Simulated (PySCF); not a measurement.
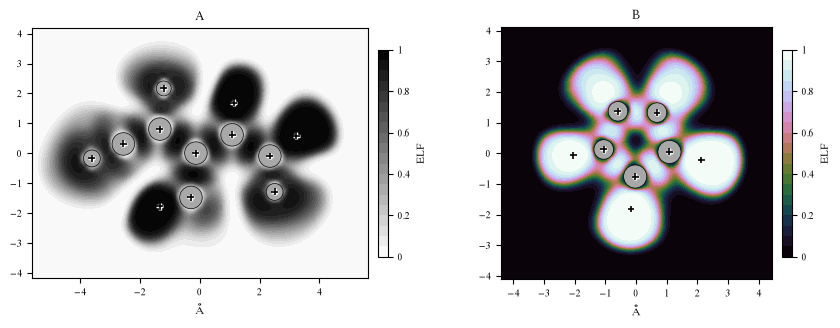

The ELF of 2 systems, each on a plane through atoms (crosses mark nuclei in the plane; grey discs cover the cores).

Level of theory: PySCF, wB97X-D/def2-SVPD, SCF density, gas phase.

System 1: C₂H₃N₃ (SMILES c1c[nH]nn1), the molecular plane. Geometry: GFN2-xTB.

```xyz
8

C    -1.0608    0.2335    0.0524
C     0.2061    0.7053   -0.1970
N     0.9945   -0.3788   -0.0150
N     0.2565   -1.4325    0.3199
N    -0.9654   -1.0747    0.3618
H    -2.0027    0.7396    0.0291
H     0.5844    1.6664   -0.4724
H     1.9964   -0.4494   -0.1034
```

System 2: C₆H₅FO₂ (SMILES C/C(=C\C=O)C(F)=C=O), the plane of atoms C2, C6 and F7. Geometry: GFN2-xTB.

| atom | x (Å) | y (Å) | z (Å) |
| --- | --- | --- | --- |
| C | 0.2848 | 1.2921 | -0.2149 |
| C | 0.1465 | -0.1779 | -0.0002 |
| C | -1.0381 | -0.7795 | 0.2633 |
| C | -2.3006 | -0.0750 | 0.3553 |
| O | -2.4765 | 1.1162 | 0.2330 |
| C | 1.3507 | -0.9761 | -0.0803 |
| F | 1.2468 | -2.3222 | 0.1137 |
| C | 2.5497 | -0.4861 | -0.3275 |
| O | 3.5809 | -0.0075 | -0.5464 |
| H | -0.0125 | 1.8229 | 0.6888 |
| H | 1.2997 | 1.5740 | -0.4821 |
| H | -0.4034 | 1.6165 | -0.9941 |
| H | -1.0735 | -1.8481 | 0.4119 |
| H | -3.1551 | -0.7498 | 0.5573 |

Match each panel to its system.

Answer. Panel A is system 2, C₆H₅FO₂: the plane holds C, O, F and H. C–O (1.16 Å): the ELF peaks at about 0.85 between the atoms: a multiple bond. Panel B is system 1, C₂H₃N₃: the plane holds C, N and H. N–N (1.27 Å): the ELF peaks at about 0.90 between the atoms (a covalent bond).

Of two timed runs behind this (TDDFT wB97X-D/def2-SVPD; inputs of 8 to 14 atoms), the shorter took 9.4 s of wall time and the longer 57 s, on one thread of Arm Neoverse V1 or Arm Neoverse V2. The hosts were shared with other jobs.
